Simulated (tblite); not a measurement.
C$_{3}$H$_{9}$BO$_{2}$Si: geometry relaxation (part 1 of 4)

C$_{3}$H$_{9}$BO$_{2}$Si, SMILES C=C(C[SiH3])B(O)O, computed with GFN2-xTB geometry optimisation, gas phase (tblite 0.8.0).

It belongs to a series of runs on one base structure; here: H on C replaced by CH2SiH3.

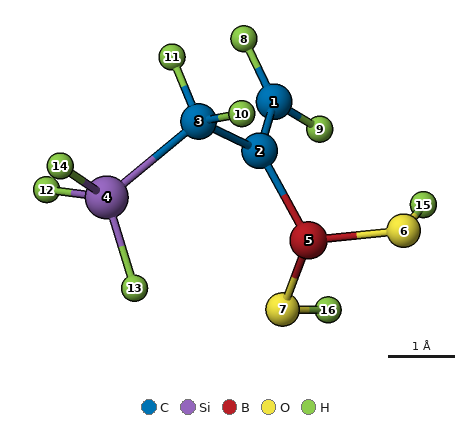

Figure 1. The starting structure (ball-and-stick view, seen at a tilt; atoms are numbered from 1 in the order of the input). Bond lengths as drawn: B–C 1.57 Å, B–O 1.47 to 1.49 Å, C–C 1.33 to 1.51 Å, C–H 1.08 to 1.12 Å, C–Si 1.85 Å, H–O 1.00 to 1.01 Å and H–Si 1.47 to 1.49 Å.

Input file:
```
{"job": {"kind": "relax", "xc": "GFN2-xTB", "basis": "xTB"}, "charge": 0, "multiplicity": 1}
C     -0.924300    -1.465200     0.518200
C     -0.287500    -0.301000     0.381500
C      1.169000    -0.147000     0.740900
Si     2.224300     0.397600    -0.671600
B     -1.084600     0.941200    -0.144400
O     -2.142500     1.377900     0.772100
O     -1.530100     0.870000    -1.565500
H     -0.456400    -2.366300     0.888200
H     -1.975500    -1.458100     0.235900
H      1.166400     0.575200     1.586600
H      1.500700    -1.161100     1.074800
H      2.329500    -0.746300    -1.608300
H      1.716700     1.595200    -1.349200
H      3.578600     0.680400    -0.116900
H     -2.793000     0.619600     0.801400
H     -2.498900     0.596800    -1.555000
```

The first line tells a small driver script what to run in tblite; the rest is the geometry in Å.

Hardware: 1 CPU thread, shared host.

Launch command:
```bash
OMP_NUM_THREADS=1 python <driver script> task.json out
```

What the program printed:
```
step      E/eV     max force
  0    -600.84527    4.066
  1    -601.30926    2.642
  2    -601.52430    1.594
  3    -601.59953    1.059
  4    -601.73562    0.975
  5    -601.78786    0.922
  6    -601.93174    1.333
  7    -602.04120    1.460
  8    -602.09914    0.833
  9    -602.12771    0.664
 10    -602.14933    0.474
 11    -602.17002    0.495
 12    -602.20062    0.627
 13    -602.22858    0.550
 14    -602.25243    0.647
 15    -602.28448    0.645
 16    -602.33330    0.975
 17    -602.39115    1.124
 18    -602.48260    0.977
 19    -602.54875    1.562
 20    -602.61031    1.480
 21    -602.66675    1.025
 22    -602.71184    0.801
 23    -602.73984    0.651
 24    -602.76287    0.542
 25    -602.76785    0.787
 26    -602.78338    0.236
 27    -602.78942    0.317
 28    -602.80107    0.355
 29    -602.80698    0.257
 30    -602.81438    0.207
 31    -602.82053    0.222
 32    -602.82604    0.166
 33    -602.82976    0.149
 34    -602.83301    0.131
 35    -602.83643    0.145
 36    -602.84057    0.184
 37    -602.84468    0.153
 38    -602.84730    0.098
 39    -602.84863    0.087
 40    -602.84989    0.096
 41    -602.85198    0.128
 42    -602.85474    0.132
 43    -602.85718    0.120
 44    -602.85854    0.080
 45    -602.85927    0.073
 46    -602.85992    0.068
 47    -602.86058    0.053
 48    -602.86104    0.049
 49    -602.86140    0.049
 50    -602.86184    0.062
 51    -602.86242    0.066
 52    -602.86296    0.056
 53    -602.86336    0.045
 54    -602.86369    0.050
 55    -602.86409    0.060
 56    -602.86454    0.060
 57    -602.86492    0.048
 58    -602.86521    0.040
 59    -602.86552    0.053
 60    -602.86594    0.059
 61    -602.86644    0.073
 62    -602.86687    0.067
 63    -602.86721    0.049
 64    -602.86754    0.046
 65    -602.86797    0.071
 66    -602.86844    0.073
 67    -602.86888    0.070
 68    -602.86927    0.061
 69    -602.86961    0.052
 70    -602.86992    0.067
 71    -602.87017    0.056
 72    -602.87037    0.042
 73    -602.87055    0.043
 74    -602.87075    0.054
 75    -602.87101    0.079
 76    -602.87140    0.089
 77    -602.87195    0.074
 78    -602.87271    0.084
 79    -602.87366    0.075
 80    -602.87467    0.107
 81    -602.87557    0.104
 82    -602.87658    0.091
 83    -602.87813    0.114
 84    -602.87803    0.294
 85    -602.88236    0.177
 86    -602.88489    0.101
 87    -602.88771    0.342
 88    -602.89312    0.163
 89    -602.89562    0.125
 90    -602.89455    0.521
 91    -602.90223    0.193
 92    -602.90468    0.219
 93    -602.91086    0.330
 94    -602.91619    0.157
 95    -602.91876    0.321
 96    -602.92334    0.318
 97    -602.92725    0.149
 98    -602.92986    0.102
 99    -602.93138    0.165
100    -602.93232    0.131
101    -602.93359    0.194
102    -602.93561    0.256
103    -602.93821    0.171
104    -602.93967    0.201
105    -602.94096    0.105
106    -602.94210    0.112
107    -602.94356    0.106
108    -602.94450    0.062
109    -602.94563    0.065
110    -602.94671    0.079
111    -602.94798    0.084
112    -602.94947    0.093
113    -602.95057    0.091
114    -602.95167    0.069
115    -602.95212    0.045
116    -602.95233    0.038
117    -602.95245    0.033
118    -602.95261    0.029
119    -602.95283    0.029
120    -602.95312    0.035
121    -602.95346    0.038
122    -602.95378    0.037
123    -602.95407    0.042
124    -602.95435    0.034
125    -602.95466    0.036
126    -602.95505    0.050
127    -602.95554    0.052
128    -602.95603    0.053
129    -602.95636    0.029
130    -602.95634    0.128
131    -602.95674    0.047
132    -602.95692    0.034
133    -602.95738    0.028
134    -602.95763    0.039
135    -602.95801    0.055
136    -602.95829    0.060
137    -602.95856    0.051
138    -602.95882    0.040
139    -602.95925    0.048
140    -602.95995    0.059
141    -602.96101    0.084
142    -602.96226    0.095
143    -602.96317    0.107
144    -602.96396    0.118
145    -602.96471    0.060
146    -602.96527    0.054
147    -602.96572    0.052
148    -602.96612    0.053
149    -602.96652    0.049
150    -602.96711    0.041
151    -602.96764    0.038
152    -602.96811    0.058
153    -602.96867    0.065
154    -602.96937    0.061
155    -602.97005    0.059
156    -602.97059    0.051
157    -602.97098    0.044
158    -602.97143    0.059
159    -602.97211    0.064
160    -602.97304    0.072
161    -602.97365    0.079
162    -602.97426    0.067
163    -602.97499    0.076
164    -602.97584    0.073
165    -602.97655    0.058
166    -602.97699    0.038
167    -602.97723    0.031
168    -602.97736    0.027
169    -602.97746    0.021
170    -602.97755    0.024
171    -602.97764    0.025
172    -602.97776    0.031
173    -602.97790    0.025
174    -602.97804    0.028
175    -602.97815    0.023
176    -602.97824    0.018
177    -602.97828    0.011
178    -602.97832    0.013
179    -602.97834    0.011
180    -602.97837    0.009
```

Trajectory as extended XYZ (Å, eV, eV/Å), 51 of the 181 frames kept, from step=0 to step=180:
```
16
Properties=species:S:1:pos:R:3:forces:R:3 step=0 energy=-600.84527
C    -0.9243   -1.4652    0.5182   -0.3740   0.8390  -0.3040
C    -0.2875   -0.3010    0.3815    1.5560   0.1300   0.0560
C     1.1690   -0.1470    0.7409   -1.1130  -0.9700   1.4020
Si    2.2243    0.3976   -0.6716    1.0870   0.2440  -0.9860
B    -1.0846    0.9412   -0.1444   -3.6830  -1.1360  -1.2950
O    -2.1425    1.3779    0.7721    0.1690  -1.3830  -1.0410
O    -1.5301    0.8700   -1.5655   -0.6090  -0.4190   2.3220
H    -0.4564   -2.3663    0.8882   -0.1480   0.1880  -0.1130
H    -1.9755   -1.4581    0.2359    0.2530  -0.6030   0.1890
H     1.1664    0.5752    1.5866    0.3690  -0.5150  -0.3800
H     1.5007   -1.1611    1.0748    0.0630   0.8420   0.1770
H     2.3295   -0.7463   -1.6083   -0.0250   0.2700   0.1160
H     1.7167    1.5952   -1.3492    0.0020  -0.0840   0.0650
H     3.5786    0.6804   -0.1169   -0.3180  -0.0390  -0.1560
H    -2.7930    0.6196    0.8014    1.0110   1.5280   0.1800
H    -2.4989    0.5968   -1.5550    1.7620   1.1070  -0.2300
16
Properties=species:S:1:pos:R:3:forces:R:3 step=4 energy=-601.73562
C    -0.9188   -1.4174    0.5020   -0.3740  -0.8120   0.0610
C    -0.2556   -0.2829    0.3605    0.8380  -0.2210   0.4090
C     1.1718   -0.1602    0.7561   -0.1300  -0.1800   0.2410
Si    2.2548    0.4000   -0.6899    0.0330   0.0460  -0.1130
B    -1.2551    0.7606   -0.1585   -0.0950   0.8420  -0.4830
O    -2.1389    1.3613    0.7283   -0.1980  -0.2180  -0.0570
O    -1.5142    0.8204   -1.4900   -0.3490  -0.6120  -0.0240
H    -0.4795   -2.3242    0.8710    0.2280  -0.1530   0.0940
H    -1.9651   -1.5174    0.2443    0.0490  -0.0160  -0.0440
H     1.2134    0.5490    1.5850    0.1480   0.0520  -0.0560
H     1.5236   -1.1334    1.1281   -0.0300   0.2250   0.0120
H     2.3320   -0.7309   -1.6141    0.0400   0.0110  -0.0970
H     1.7168    1.5895   -1.3456    0.0040  -0.0160   0.0140
H     3.5740    0.6824   -0.1272    0.1300   0.0360  -0.0170
H    -2.8046    0.6937    0.8549   -0.4640   0.2610   0.5000
H    -2.4624    0.7184   -1.6165    0.1700   0.7550  -0.4390
16
Properties=species:S:1:pos:R:3:forces:R:3 step=7 energy=-602.04120
C    -0.9202   -1.4610    0.4979    0.7700   0.5880   0.0880
C    -0.2198   -0.3181    0.3826   -1.4300  -0.2530  -0.1460
C     1.2020   -0.1662    0.7713   -0.2460   0.0180   0.1010
Si    2.2659    0.3991   -0.6963    0.1660  -0.1350   0.0370
B    -1.3140    0.6968   -0.1749    0.3160   0.1520   0.0690
O    -2.1882    1.3432    0.7037   -0.2700  -0.4030  -0.1830
O    -1.5430    0.6747   -1.5035   -0.9560   0.1860   0.0030
H    -0.4567   -2.3314    0.8790    0.3230  -0.8120   0.2860
H    -1.9591   -1.5700    0.2374    0.0360   0.0950  -0.0940
H     1.2812    0.5495    1.5875   -0.0790   0.2850  -0.0370
H     1.5519   -1.1048    1.1900    0.1720  -0.2770  -0.0630
H     2.3430   -0.7187   -1.6410    0.0400   0.0480  -0.0310
H     1.7165    1.5847   -1.3418   -0.0250   0.0520   0.0020
H     3.5980    0.6916   -0.1390   -0.0490  -0.0030  -0.0990
H    -2.9170    0.7856    0.9927    0.3220   0.3940  -0.0100
H    -2.4483    0.9540   -1.7570    0.9120   0.0660   0.0770
16
Properties=species:S:1:pos:R:3:forces:R:3 step=11 energy=-602.17002
C    -0.8903   -1.4917    0.5150   -0.0300  -0.2780   0.1020
C    -0.2650   -0.3239    0.3887    0.3210  -0.2970   0.2310
C     1.1777   -0.1665    0.7778   -0.0360   0.0450  -0.0010
Si    2.2700    0.3873   -0.6898   -0.1640  -0.0010   0.0200
B    -1.3363    0.6828   -0.1781   -0.1640   0.0150  -0.0800
O    -2.2113    1.3310    0.6725   -0.1040   0.3190  -0.0240
O    -1.5882    0.6409   -1.4989    0.2690   0.0580  -0.0670
H    -0.4271   -2.3864    0.8986    0.0830  -0.0260   0.0070
H    -1.9315   -1.5844    0.2326    0.1350  -0.1710   0.0330
H     1.2877    0.5734    1.5783   -0.2130   0.0430  -0.1360
H     1.5665   -1.1091    1.1968   -0.2150   0.1750  -0.1890
H     2.3519   -0.7108   -1.6542    0.0350   0.0090  -0.0160
H     1.7172    1.5827   -1.3368    0.0380  -0.0680   0.0650
H     3.6032    0.6943   -0.1527   -0.0210  -0.0210  -0.0350
H    -2.9349    0.8375    1.0421    0.0930   0.0150   0.0850
H    -2.3971    1.0519   -1.8034   -0.0290   0.1830   0.0060
16
Properties=species:S:1:pos:R:3:forces:R:3 step=14 energy=-602.25243
C    -0.8514   -1.5685    0.5566   -0.0380   0.1760  -0.1150
C    -0.2946   -0.3664    0.4218   -0.2230  -0.1970  -0.1020
C     1.1374   -0.1528    0.7753    0.1500   0.0840  -0.0850
Si    2.2460    0.3705   -0.6772    0.1310   0.0840  -0.2430
B    -1.3942    0.6389   -0.1742    0.2590   0.1940  -0.0830
O    -2.2528    1.3822    0.6194   -0.1380  -0.0380  -0.1840
O    -1.5941    0.6467   -1.5077    0.3970  -0.0080   0.0960
H    -0.3775   -2.4616    0.9236    0.1480   0.0280   0.0300
H    -1.8692   -1.6429    0.2362   -0.3840  -0.5170   0.0570
H     1.2441    0.6141    1.5427   -0.1420   0.0170   0.0940
H     1.5444   -1.0892    1.1690   -0.0850   0.0720   0.1590
H     2.3687   -0.6991   -1.6700   -0.0370  -0.0340   0.0450
H     1.7240    1.5692   -1.3185   -0.0840   0.1110  -0.0480
H     3.5974    0.6907   -0.1772   -0.1400  -0.0830   0.0450
H    -2.9140    0.9009    1.1061    0.2030   0.0510   0.2510
H    -2.3218    1.1763   -1.8371   -0.0180   0.0610   0.0830
16
Properties=species:S:1:pos:R:3:forces:R:3 step=18 energy=-602.48260
C    -0.8538   -1.6760    0.5796   -0.2500  -0.2970  -0.1320
C    -0.3669   -0.4467    0.4268   -0.3010   0.7080  -0.2920
C     1.0810   -0.1073    0.7311   -0.7580  -0.4050   0.1750
Si    2.2184    0.3798   -0.7312   -0.4750   0.0030   0.3450
B    -1.3856    0.6698   -0.1776   -0.0540  -0.2990   0.3470
O    -2.3454    1.4359    0.4915    0.4380  -0.7980  -0.3560
O    -1.4354    0.7424   -1.5142   -0.3460   0.4660  -0.3430
H    -0.2669   -2.5201    0.9531   -0.1520   0.3810  -0.1920
H    -1.8872   -1.9216    0.2869    0.6400   0.1790   0.3220
H     1.0863    0.6720    1.5064    0.1280  -0.1220  -0.2510
H     1.4669   -1.0283    1.1639    0.3950   0.0340   0.2540
H     2.3741   -0.7109   -1.6760   -0.1030  -0.1560  -0.1650
H     1.7005    1.5996   -1.3169   -0.0770   0.1800  -0.2120
H     3.5390    0.6512   -0.1842    0.2310   0.0600   0.1690
H    -2.7339    0.9911    1.2368    0.1570   0.1980   0.4400
H    -2.1986    1.2780   -1.7874    0.5260  -0.1310  -0.1080
16
Properties=species:S:1:pos:R:3:forces:R:3 step=22 energy=-602.71184
C    -0.8530   -1.7235    0.5754    0.0840   0.0350   0.0430
C    -0.4291   -0.4716    0.4179    0.0210   0.0620  -0.0940
C     1.0010   -0.1229    0.7272    0.1800  -0.0160   0.0280
Si    2.1626    0.3792   -0.7244   -0.0440  -0.0180  -0.0060
B    -1.4146    0.6270   -0.1926   -0.0720  -0.0810  -0.1650
O    -2.3868    1.3557    0.4400   -0.0420  -0.5270   0.6020
O    -1.3747    0.8050   -1.5314    0.2360  -0.0830   0.0760
H    -0.2170   -2.5099    0.9490    0.1740   0.0040   0.0020
H    -1.8484   -2.0522    0.3381   -0.1740   0.1670  -0.0300
H     1.0340    0.6884    1.4618   -0.0800   0.0220  -0.0880
H     1.4692   -0.9887    1.2026   -0.0170  -0.0310   0.0830
H     2.3615   -0.7176   -1.6923   -0.2070   0.1710   0.1360
H     1.6826    1.6249   -1.3360    0.0240  -0.1570  -0.0060
H     3.5211    0.6379   -0.1755   -0.3160  -0.0200   0.0310
H    -2.6289    1.1025    1.3405    0.2950   0.2330  -0.3750
H    -2.0871    1.3747   -1.8116   -0.0620   0.2370  -0.2390
16
Properties=species:S:1:pos:R:3:forces:R:3 step=25 energy=-602.76785
C    -0.8459   -1.7599    0.5799    0.0200   0.0110   0.0330
C    -0.4531   -0.4996    0.4081    0.0650  -0.0750  -0.1990
C     0.9724   -0.1316    0.7245    0.0280   0.0830  -0.0170
Si    2.1171    0.3766   -0.7213    0.0520   0.0340  -0.0550
B    -1.4420    0.5866   -0.2229    0.1750   0.0000   0.0550
O    -2.4248    1.2610    0.4416   -0.0070   0.0380   0.5820
O    -1.3220    0.8530   -1.5467   -0.1210  -0.0400   0.2360
H    -0.1551   -2.5045    0.9477   -0.0180  -0.0590   0.0230
H    -1.8422   -2.1248    0.3694    0.1000   0.2120  -0.0170
H     0.9827    0.7076    1.4206   -0.0920   0.1150   0.0810
H     1.4618   -0.9627    1.2388   -0.0930  -0.0590   0.0250
H     2.3240   -0.6998   -1.6872   -0.1820  -0.0500  -0.0440
H     1.6726    1.6199   -1.3490   -0.0580  -0.0540  -0.0150
H     3.4638    0.6256   -0.1652   -0.1510   0.0220   0.0960
H    -2.5243    1.1939    1.4052    0.1850  -0.1730  -0.7450
H    -1.9926    1.4675   -1.8550    0.0980  -0.0060  -0.0390
16
Properties=species:S:1:pos:R:3:forces:R:3 step=29 energy=-602.80698
C    -0.8376   -1.7507    0.5836    0.0370  -0.0070  -0.0600
C    -0.4311   -0.5016    0.3839    0.0510   0.0650   0.1440
C     0.9799   -0.1234    0.7262   -0.0090   0.0000   0.0680
Si    2.1114    0.3781   -0.7241   -0.0600  -0.0320  -0.0080
B    -1.4155    0.5911   -0.2142   -0.0380   0.0080  -0.1700
O    -2.4071    1.2516    0.4446    0.0810   0.0720  -0.0270
O    -1.3155    0.8582   -1.5318    0.0960  -0.0870  -0.1530
H    -0.1567   -2.5072    0.9485   -0.0900  -0.0270   0.0170
H    -1.8423   -2.0731    0.3654    0.0120   0.0010  -0.0120
H     0.9616    0.7190    1.4255   -0.0020  -0.0520  -0.0120
H     1.4458   -0.9709    1.2402    0.0100   0.1110   0.0370
H     2.2814   -0.7040   -1.6867   -0.1120  -0.0760  -0.0630
H     1.6624    1.6092   -1.3571   -0.0870   0.0660  -0.0690
H     3.4321    0.6297   -0.1419    0.0850   0.0400   0.0920
H    -2.4847    1.1501    1.3864   -0.0080  -0.1530   0.2060
H    -1.9916    1.4529   -1.8600    0.0320   0.0690   0.0100
16
Properties=species:S:1:pos:R:3:forces:R:3 step=32 energy=-602.82604
C    -0.8293   -1.7410    0.5732   -0.0590  -0.0260   0.0140
C    -0.4120   -0.4961    0.3797   -0.1520   0.0540   0.0390
C     0.9863   -0.1179    0.7363    0.0140   0.0400  -0.0310
Si    2.0988    0.3781   -0.7291    0.0610   0.0360  -0.0110
B    -1.3970    0.5897   -0.2300   -0.0540  -0.0140  -0.0370
O    -2.3854    1.2354    0.4549    0.1020   0.0370   0.1010
O    -1.3025    0.8507   -1.5492   -0.0160   0.0450  -0.0580
H    -0.1702   -2.5076    0.9504   -0.0290  -0.0520   0.0310
H    -1.8420   -2.0370    0.3623   -0.0260  -0.0770  -0.0690
H     0.9490    0.7225    1.4305    0.0570   0.0740   0.0500
H     1.4409   -0.9597    1.2607    0.1190   0.0190   0.0620
H     2.2235   -0.7179   -1.6959   -0.0460   0.0640   0.0690
H     1.6383    1.6095   -1.3765   -0.0040  -0.0830   0.0310
H     3.4135    0.6388   -0.1082   -0.0650  -0.0120  -0.1040
H    -2.4473    1.1019    1.4002    0.0230  -0.0990  -0.1010
H    -1.9721    1.4595   -1.8707    0.0760  -0.0060   0.0140
```

Cost: the GFN2-xTB geometry optimisation behind this (16 atoms in its input) needed 1.9 s of wall time on one thread of Arm Neoverse N1, with a peak memory of 0.18 GiB. The machine was shared with other jobs.
